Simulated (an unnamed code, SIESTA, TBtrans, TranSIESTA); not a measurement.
## Al(111) with the stacking steps - - -: electron transport

A study of how the conductance of Al(111) with the stacking steps - - - changes with the level of theory. The current runs along the third cell vector; the first and last atoms are layers of the leads.

Method: PBE, numerical atomic orbitals (DZP), PseudoDojo norm-conserving files converted to PSML; other levels are named step by step, in the first sound run; inputs show where later runs differ, in SIESTA 5.4.2, TranSIESTA 5.4.2, TBtrans 5.4.2 and the unnamed code.

### Step 1. The structure

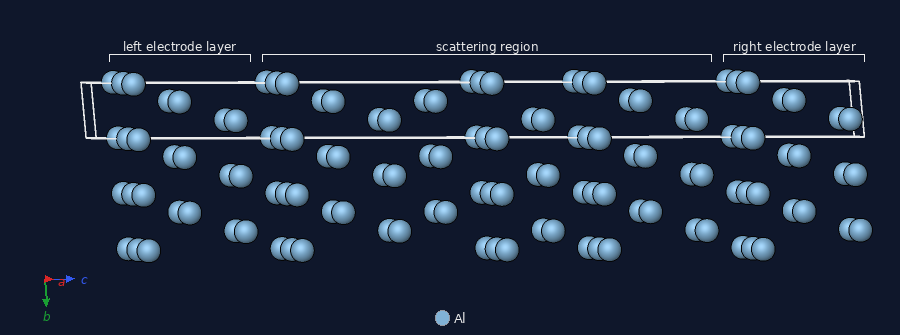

The starting structure, seen from the side, with the c axis across the page (aluminium light blue). 2×3×1 cells are drawn. Some periodic images of atoms are drawn too.

The cell holds 15 atoms: 15 Al. Its edges and angles: a = 2.857 Å, b = 2.857 Å, c = 34.987 Å, α = 90.0°, β = 90.0°, γ = 60.0°. Regions: left electrode layer, 3 atoms (3 Al); scattering region, 9 atoms (9 Al); right electrode layer, 3 atoms (3 Al). The structure's axis is c.

Coordinates:

```
Al
1.0
     2.85671    0.00000    0.00000
     1.42836    2.47398    0.00000
     0.00000    0.00000   34.98743
Al
15
Cartesian
  0.0000 0.0000 1.1662
  1.4284 0.8247 3.4987
  2.8567 1.6493 5.8312
  0.0000 0.0000 8.1637
  1.4284 0.8247 10.4962
  2.8567 1.6493 12.8287
  1.4284 0.8247 15.1612
  0.0000 0.0000 17.4937
  2.8567 1.6493 19.8262
  0.0000 0.0000 22.1587
  1.4284 0.8247 24.4912
  2.8567 1.6493 26.8237
  0.0000 0.0000 29.1562
  1.4284 0.8247 31.4887
  2.8567 1.6493 33.8212
```

### Step 2. Bulk run of the lead

The half-infinite leads enter through self-energies, which come from the Hamiltonian of one bulk principal layer. This run also gives the lead's Fermi level, to which the junction is matched.

Contents of ELEC.fdf:

```
SystemLabel ELEC
NumberOfAtoms 3
NumberOfSpecies 1
%block ChemicalSpeciesLabel
  1 13 Al
%endblock ChemicalSpeciesLabel
LatticeConstant 1.0 Ang
%block LatticeVectors
  2.856711 0.000000 0.000000
  1.428356 2.473985 0.000000
  0.000000 0.000000 6.997485
%endblock LatticeVectors
AtomicCoordinatesFormat Ang
%block AtomicCoordinatesAndAtomicSpecies
  0.000000 0.000000 1.166248 1
  1.428356 0.824662 3.498743 1
  2.856711 1.649323 5.831238 1
%endblock AtomicCoordinatesAndAtomicSpecies
XC.Functional GGA
XC.Authors PBE
PAO.BasisSize DZP
PAO.EnergyShift 0.01 Ry
PAO.SplitNorm 0.15
Mesh.Cutoff 250 Ry
ElectronicTemperature 300 K
Spin non-polarized
MaxSCFIterations 200
SCF.MustConverge true
SCF.DM.Tolerance 0.0001
SCF.H.Tolerance 0.001 eV
SCF.Mixer.Method Pulay
SCF.Mixer.Weight 0.05
SCF.Mixer.History 10
WriteMullikenPop 1
%block kgrid.MonkhorstPack
  10 0 0 0.0
  0 10 0 0.0
  0 0 14 0.0
%endblock kgrid.MonkhorstPack
Diag.ParallelOverK true
TS.HS.Save true
TS.DE.Save true
```

On the command line:

```
OMP_NUM_THREADS=1 mpirun -n 4 siesta ELEC.fdf > dzp.lead.out
```

Output:

```text
[set-up: chosen lines alone; mixer, timer, moment and ruler lines and repeats of a warning are left out throughout]
                           *  WELCOME TO SIESTA  *
reinit: Reading from file ELEC.fdf
reinit: System Label: ELEC
%block PAO.Basis                 # Define Basis set
# WARNING: This information might be incomplete!
Al                    2                    # Species label, number of l-shells
 n=3   0   2                         # n, l, Nzeta
   6.130      4.449
   1.000      1.000
 n=3   1   2 P   1                   # n, l, Nzeta, Polarization, NzetaPol
   7.969      5.883
   1.000      1.000
%endblock PAO.Basis
siesta: System type = bulk
initatomlists: Number of atoms, orbitals, and projectors:      3    39    54
redata: Spin configuration                          = none
redata: Mesh Cutoff                                 =   250.0000 Ry
redata: Max. number of SCF Iter                     =      200
Total number of electrons:     9.000000
siesta: k-grid: Number of k-points = 760
Attempting to read DM from file... Failed...
InitMesh: MESH = 24 x 24 x 72 = 41472
InitMesh: Mesh cutoff (required, used) =   250.000   260.094 Ry
[...]
iscf     Eharris(eV)        E_KS(eV)     FreeEng(eV)     dDmax    Ef(eV) dHmax(eV)
   scf:    1     -180.318969     -188.918706     -188.922115  1.649283 -4.521810  0.068800
   scf:    2     -188.919394     -188.919050     -188.922473  0.001821 -4.523601  0.065170
   scf:    3     -188.924782     -188.921995     -188.925636  0.031038 -4.556494  0.000703
   scf:    4     -188.922000     -188.921998     -188.925637  0.000237 -4.556341  0.000386
   scf:    5     -188.921997     -188.921998     -188.925637  0.000096 -4.556572  0.000046
SCF Convergence by DM+H criterion
max |DM_out - DM_in|         :     0.0000958311
max |H_out - H_in|      (eV) :     0.0000460933
SCF cycle converged after 5 iterations
[...]
siesta: E_KS(eV) =             -188.9220
[...]
Max    0.000001    constrained
[...]
siesta: Final energy (eV):
siesta:  Band Struct. =     -82.033677
siesta:       Kinetic =      69.323179
siesta:       Hartree =       0.282152
siesta:         Edftu =       0.000000
siesta:       Eso     =       0.000000
siesta:    Ext. field =       0.000000
siesta:         Exch. =     -75.419854
siesta:         Corr. =     -12.986042
siesta:     Bulk bias =       0.000000
siesta:   Exch.-corr. =     -88.405896
siesta:  Ion-electron =     -63.379743
siesta:       Ion-ion =    -106.741689
siesta:       Ekinion =       0.000000
siesta: D3 dispersion =       0.000000
siesta:         Total =    -188.921998
siesta:         Fermi =      -4.556572
[...]
WARNING: BASIS_ENTHALPY and BASIS_HARRIS_ENTHALPY files are deprecated. They will be removed in future releases.
[...]
Mulliken Atomic Populations:
Atom #   charge [q] valence [e]  Species
     1     0.000000    3.000000  Al
     2    -0.000000    3.000000  Al
     3    -0.000000    3.000000  Al
--------------------
 Total    -0.000000
[...]
Job completed
Job completed
```

Run time: 9.9 s. Hardware: 4 MPI ranks of Arm Neoverse V1, shared host; peak memory 0.68 GiB.

This step gave:

```
free energy                                    : -188.9256 eV
Fermi energy                                   : -4.557 eV
orbitals                                       : 39
largest coupling past the next principal layer : 1.08e-7 eV
```

SIESTA lists orbital radii in bohr. The longest on the lead's atoms, 7.97 bohr, is 4.22 Å, so two such orbitals overlap up to 8.43 Å; the nearest atoms of layers two apart are 9.47 Å apart. The projectors of the pseudopotentials let the Hamiltonian reach a little farther than the overlap.

The open system couples each principal layer to its neighbours alone. The stored Hamiltonian's elements past the next layer are 1.1e-7 eV at most, small enough to leave out.

### Step 3. The junction at zero bias, case PBE, DZP

This step: PBE, numerical atomic orbitals (DZP), PseudoDojo norm-conserving files converted to PSML; open system by non-equilibrium Green functions (TranSIESTA 5.4.2).

The scattering region is made self-consistent with the leads attached; the density comes from a contour in the complex plane, and the charge is free to flow in or out.

Contents of DEV.fdf:

```
SystemLabel DEV
NumberOfAtoms 15
NumberOfSpecies 1
%block ChemicalSpeciesLabel
  1 13 Al
%endblock ChemicalSpeciesLabel
LatticeConstant 1.0 Ang
%block LatticeVectors
  2.856711 0.000000 0.000000
  1.428356 2.473985 0.000000
  0.000000 0.000000 34.987426
%endblock LatticeVectors
AtomicCoordinatesFormat Ang
%block AtomicCoordinatesAndAtomicSpecies
  0.000000 0.000000 1.166248 1
  1.428356 0.824662 3.498743 1
  2.856711 1.649323 5.831238 1
  0.000000 0.000000 8.163733 1
  1.428356 0.824662 10.496228 1
  2.856711 1.649323 12.828723 1
  1.428356 0.824662 15.161218 1
  0.000000 0.000000 17.493713 1
  2.856711 1.649323 19.826208 1
  0.000000 0.000000 22.158703 1
  1.428356 0.824662 24.491198 1
  2.856711 1.649323 26.823694 1
  0.000000 0.000000 29.156189 1
  1.428356 0.824662 31.488684 1
  2.856711 1.649323 33.821179 1
%endblock AtomicCoordinatesAndAtomicSpecies
XC.Functional GGA
XC.Authors PBE
PAO.BasisSize DZP
PAO.EnergyShift 0.01 Ry
PAO.SplitNorm 0.15
Mesh.Cutoff 250 Ry
ElectronicTemperature 300 K
Spin non-polarized
MaxSCFIterations 200
SCF.MustConverge true
SCF.DM.Tolerance 0.002
SCF.H.Tolerance 0.03 eV
TS.SCF.DM.Tolerance 0.0001
TS.SCF.H.Tolerance 2.205e-04 Ry
SCF.Mixer.Method Pulay
SCF.Mixer.Weight 0.05
SCF.Mixer.History 10
WriteMullikenPop 1
%block kgrid.MonkhorstPack
  10 0 0 0.0
  0 10 0 0.0
  0 0 2 0.0
%endblock kgrid.MonkhorstPack
%block TS.Elecs
  Left
  Right
%endblock TS.Elecs
%block TS.Elec.Left
  HS ELEC.TSHS
  DM-init bulk
  chemical-potential Left
  semi-inf-direction -A3
  electrode-position 1
  bulk true
  Eta 0.0001 eV
  Out-of-core true
  tbt.Out-of-core false
%endblock TS.Elec.Left
%block TS.Elec.Right
  HS ELEC.TSHS
  DM-init bulk
  chemical-potential Right
  semi-inf-direction +A3
  electrode-position end -1
  bulk true
  Eta 0.0001 eV
  Out-of-core true
  tbt.Out-of-core false
%endblock TS.Elec.Right
%block TS.ChemPots
  Left
  Right
%endblock TS.ChemPots
%block TS.ChemPot.Left
  mu V/2
  contour.eq
    begin
      C-Left
      T-Left
    end
%endblock TS.ChemPot.Left
%block TS.Contour.C-Left
  part circle
  from -30.0 eV + V/2 to -10 kT + V/2
  points 25
  method g-legendre
%endblock TS.Contour.C-Left
%block TS.Contour.T-Left
  part tail
  from prev to inf
  points 10
  method g-fermi
%endblock TS.Contour.T-Left
%block TS.ChemPot.Right
  mu -V/2
  contour.eq
    begin
      C-Right
      T-Right
    end
%endblock TS.ChemPot.Right
%block TS.Contour.C-Right
  part circle
  from -30.0 eV - V/2 to -10 kT - V/2
  points 25
  method g-legendre
%endblock TS.Contour.C-Right
%block TS.Contour.T-Right
  part tail
  from prev to inf
  points 10
  method g-fermi
%endblock TS.Contour.T-Right
TS.Elecs.Neglect.Principal true
TS.Contours.Eq.Pole 2.5 eV
%block TS.Contours.nEq
  neq
%endblock TS.Contours.nEq
%block TS.Contour.nEq.neq
  part line
  from -|V|/2 - 5 kT to |V|/2 + 5 kT
  delta 0.02 eV
  method mid-rule
%endblock TS.Contour.nEq.neq
Diag.ParallelOverK true
SaveElectrostaticPotential true
DM.UseSaveDM true
SolutionMethod transiesta
TS.Voltage 0 eV
TS.SCF.dQ.Converge false
TS.Contours.nEq.Eta 0.005 eV
```

On the command line:

```
OMP_NUM_THREADS=1 mpirun -n 4 siesta DEV.fdf > dzp.scf0.out
```

Output:

```text
[set-up: chosen lines alone; mixer, timer, moment and ruler lines and repeats of a warning are left out throughout]
                           *  WELCOME TO SIESTA  *
reinit: Reading from file DEV.fdf
reinit: System Label: DEV
# WARNING: This information might be incomplete!
siesta: System type = bulk
initatomlists: Number of atoms, orbitals, and projectors:     15   195   270
redata: Spin configuration                          = none
redata: Mesh Cutoff                                 =   250.0000 Ry
redata: Max. number of SCF Iter                     =      200
Total number of electrons:    45.000000
siesta: k-grid: Number of k-points = 116
Electrode: Left has very few k-points in the semi-infinite direction, at least 20 is recommended.
ts: Voltage                                         =    0.0000 Volts
ts: Electronic temperature                          =  300.000000 K
ts: Solution method                                 =    BTD
ts:           >> Electrodes <<
ts: >> Left
ts:   Semi-infinite direction for electrode         = negative wrt. E3
ts:   Chemical shift                                =    0.000000 eV
ts:   Electronic temperature                        =  300.000000 K
ts:   Bulk H, S in electrode region                 =    T
ts: >> Right
ts:   Semi-infinite direction for electrode         = positive wrt. E3
ts:   Chemical shift                                =    0.000000 eV
ts:   Electronic temperature                        =  300.000000 K
ts:   Bulk H, S in electrode region                 =    T
ts:            >> Residual contour <<
ts:    Number of poles                              =   16
ts:          >> Equilibrium contour <<
 Left principal cell is extending out with 384 elements:
    Atom 3 connects with atom 1
    Orbital 37 connects with orbital 11
    Hamiltonian value: |H(37,6368)|@R=2 =  0.108E-06 eV
    Overlap          :  S(37,6368)|@R=2 =   0.00
 Right principal cell is extending out with 384 elements:
    Atom 1 connects with atom 3
    Orbital 11 connects with orbital 37
    Hamiltonian value: |H(11,9826)|@R=-2 =  0.108E-06 eV
    Overlap          :  S(11,9826)|@R=-2 =   0.00
Attempting to read DM, EDM from TSDE file... Failed...
Attempting to read DM from file... Failed...
transiesta: Initialization run using siesta
InitMesh: MESH = 24 x 24 x 360 = 207360
InitMesh: Mesh cutoff (required, used) =   250.000   260.094 Ry
[...]
iscf     Eharris(eV)        E_KS(eV)     FreeEng(eV)     dDmax    Ef(eV) dHmax(eV)
   scf:    1     -900.189701     -944.115722     -944.133744  1.651513 -4.547764 11.851329
   scf:    2     -867.936269     -921.102061     -921.117694  0.021974 -4.288659 90.478285
   scf:    3     -947.292096     -944.467038     -944.485838  0.017247 -4.527481  5.982844
   scf:    4     -944.588297     -944.550584     -944.569276  0.001728 -4.539436  2.318140
   scf:    5     -944.561835     -944.556620     -944.575380  0.006316 -4.594805  1.969558
   scf:    6     -944.541278     -944.567908     -944.586723  0.018318 -4.780755  1.253626
   scf:    7     -944.575172     -944.576293     -944.595214  0.005073 -4.819064  0.265104
   scf:    8     -944.572106     -944.574959     -944.593907  0.001191 -4.826366  0.726028
   scf:    9     -944.577444     -944.576884     -944.595826  0.000555 -4.832352  0.161681
   scf:   10     -944.568593     -944.574110     -944.593086  0.000941 -4.835191  1.013268
   scf:   11     -944.578029     -944.576577     -944.595523  0.000324 -4.839056  0.449713
   scf:   12     -944.577289     -944.577127     -944.596053  0.000081 -4.840174  0.091225
   scf:   13     -944.577254     -944.577219     -944.596127  0.000141 -4.839416  0.040769
   scf:   14     -944.577230     -944.577227     -944.596132  0.000017 -4.839542  0.001909
SCF Convergence by DM+H criterion
max |DM_out - DM_in|         :     0.0000170977
max |H_out - H_in|      (eV) :     0.0019091450
SCF cycle converged after 14 iterations
[...]
*  WELCOME TO TRANSIESTA  *
[...]
transiesta: Initializing bulk DM in electrodes.
[...]
transiesta: Charge distribution, target =     45.00000
Total charge                  [Q]  :     44.99650
Device                        [D]  :     26.03260
Left                          [E1] :     8.03303
Left                 / device [C1] :     0.96866
Right                         [E2] :     8.03303
Right                / device [C2] :     0.96221
Other                         [O]  :      0.96697
Excess charge                [dQ]  : -3.49767E-03
ts-q:         D        E1        C1        E2        C2         dQ
ts-q:    26.054     8.033     0.976     8.033     0.962  0.246E-01
[...]
iscf     Eharris(eV)        E_KS(eV)     FreeEng(eV)     dDmax    Ef(eV) dHmax(eV)
ts-scf:    1    -1137.132888    -1137.050195    -1137.050195  0.004492 -4.839542  1.364530
ts-q:    25.723     8.033     0.634     8.033     0.958 -0.651E+00
ts-scf:    2    -1107.245083    -1125.405211    -1125.405211  0.164911 -4.839542 25.843533
ts-q:    25.744     8.033     0.923     8.033     0.879 -0.421E+00
ts-scf:    3    -1135.907568    -1133.037423    -1133.037423  0.136970 -4.839542  7.563904
ts-q:    26.171     8.033     1.086     8.033     1.123  0.412E+00
ts-scf:    4    -1146.534944    -1139.142059    -1139.142059  0.107766 -4.839542 20.531675
ts-q:    26.041     8.033     0.980     8.033     0.986  0.406E-01
ts-scf:    5    -1132.842752    -1137.404693    -1137.404693  0.080869 -4.839542  1.347553
ts-q:    26.034     8.033     0.982     8.033     0.970  0.185E-01
ts-scf:    6    -1136.904673    -1137.168344    -1137.168344  0.006498 -4.839542  0.533454
ts-q:    26.029     8.033     0.974     8.033     0.967  0.351E-02
ts-scf:    7    -1136.812972    -1136.993848    -1136.993848  0.002888 -4.839542  0.032519
ts-q:    26.030     8.033     0.974     8.033     0.968  0.517E-02
ts-scf:    8    -1137.041850    -1137.017714    -1137.017714  0.001050 -4.839542  0.145891
ts-q:    26.027     8.033     0.973     8.033     0.966 -0.908E-03
ts-scf:    9    -1136.883754    -1136.951616    -1136.951616  0.000765 -4.839542  0.108462
ts-q:    26.028     8.033     0.973     8.033     0.967  0.125E-02
ts-scf:   10    -1136.999650    -1136.975372    -1136.975372  0.000528 -4.839542  0.100973
ts-q:    26.027     8.033     0.973     8.033     0.966 -0.831E-03
ts-scf:   11    -1136.926694    -1136.951457    -1136.951457  0.000649 -4.839542  0.083792
ts-q:    26.027     8.033     0.973     8.033     0.966 -0.704E-03
ts-scf:   12    -1136.953765    -1136.952596    -1136.952596  0.000192 -4.839542  0.083583
ts-q:    26.027     8.033     0.973     8.033     0.967  0.990E-03
ts-scf:   13    -1136.990557    -1136.971404    -1136.971404  0.000634 -4.839542  0.006395
ts-q:    26.028     8.033     0.973     8.033     0.967  0.118E-02
ts-scf:   14    -1136.974413    -1136.972884    -1136.972884  0.000148 -4.839542  0.011923
ts-q:    26.027     8.033     0.973     8.033     0.967  0.677E-03
ts-scf:   15    -1136.961566    -1136.967290    -1136.967290  0.000185 -4.839542  0.010854
ts-q:    26.027     8.033     0.973     8.033     0.967  0.702E-03
ts-scf:   16    -1136.967482    -1136.967383    -1136.967383  0.000049 -4.839542  0.001206
SCF Convergence by DM+H criterion
max |DM_out - DM_in|         :     0.0000487209
max |H_out - H_in|      (eV) :     0.0012061342
     Q(TS) - Q(dev)          :     0.0007017800
SCF cycle converged after 16 iterations
[...]
siesta: E_KS(eV) =             -944.5506
[...]
Max    0.234599    constrained
[...]
Max    0.124700    constrained
[...]
transiesta: Charge distribution, target =     45.00000
Total charge                  [Q]  :     45.00070
Device                        [D]  :     26.02742
Left                          [E1] :     8.03303
Left                 / device [C1] :     0.97336
Right                         [E2] :     8.03303
Right                / device [C2] :     0.96689
Other                         [O]  :      0.96697
Excess charge                [dQ]  :  7.01780E-04
[...]
siesta: Final energy (eV):
siesta:  Band Struct. =    -421.490458
siesta:       Kinetic =     346.625265
siesta:       Hartree =      -9.972573
siesta:         Edftu =       0.000000
siesta:       Eso     =       0.000000
siesta:    Ext. field =       0.000000
siesta:         Exch. =    -377.101399
siesta:         Corr. =     -64.935172
siesta:     Bulk bias =       0.000000
siesta:   Exch.-corr. =    -442.036572
siesta:  Ion-electron =    -305.464125
siesta:       Ion-ion =    -533.702638
siesta:       Ekinion =       0.000000
siesta: D3 dispersion =       0.000000
siesta:         Total =    -944.550644
ts:         E-dN  =       0.000000
ts:     Band Stru =    -262.763496
ts:       Kinetic =     213.750554
ts:      Ion-elec =    -365.006154
ts:         Total =   -1136.967383
siesta:         Fermi =      -4.839542
siesta: Atomic forces (eV/Ang):
siesta:      1   -0.000000    0.000000   -0.001111
siesta:      2   -0.000001   -0.000000   -0.004885
siesta:      3    0.000000   -0.000001   -0.234599
siesta:      4    0.000000    0.000001    0.078809
siesta:      5   -0.000001   -0.000000   -0.064155
siesta:      6    0.000002    0.000002   -0.026661
siesta:      7   -0.000000   -0.000001    0.124549
siesta:      8   -0.000000   -0.000000   -0.124700
siesta:      9   -0.000001   -0.000000    0.025767
siesta:     10   -0.000000    0.000000    0.064068
siesta:     11   -0.000000   -0.000001   -0.070411
siesta:     12    0.000001    0.000001    0.007905
siesta:     13    0.000000   -0.000001    0.222154
siesta:     14   -0.000001   -0.000000    0.001815
siesta:     15    0.000000    0.000001    0.001453
siesta: ----------------------------------------
siesta:    Tot    0.000000   -0.000000   -0.000001
[...]
WARNING: BASIS_ENTHALPY and BASIS_HARRIS_ENTHALPY files are deprecated. They will be removed in future releases.
[...]
Mulliken Atomic Populations:
Atom #   charge [q] valence [e]  Species
     1     0.000006    2.999994  Al
     2     0.000141    2.999859  Al
     3    -0.003343    3.003343  Al
     4     0.013036    2.986964  Al
     5     0.002138    2.997862  Al
     6    -0.025831    3.025831  Al
     7     0.013539    2.986461  Al
     8     0.013607    2.986393  Al
     9    -0.025731    3.025731  Al
    10     0.001934    2.998066  Al
    11     0.011654    2.988346  Al
    12    -0.001890    3.001890  Al
    13     0.000179    2.999821  Al
    14    -0.000140    3.000140  Al
    15     0.000001    2.999999  Al
--------------------
 Total    -0.000702
[...]
Job completed
Job completed
```

Run time: 2.1 min. Hardware: 4 MPI ranks; peak memory 1.1 GiB.

This step gave:

| Property | Result |
| --- | --- |
| orbitals | 195 |
| excess charge of the open region | 7.02e-4 e |

The open region is not held to a fixed charge; it ends 7.0e-4 electron over neutrality, which is small.

[end of part 1 of 4]

[Logs are printed without paths, hosts, clocks, repeated set-up lines and the standing remarks that a program may print on its own settings, such as how far it seeks lower states.]

[Hosts, paths, dates, database ids (printed as entryN), source tags and the programs' standing remarks are cut or masked in the printed files.]

[The hand estimate by Mott's formula is printed only where it lies within 25 % of the full integral.]
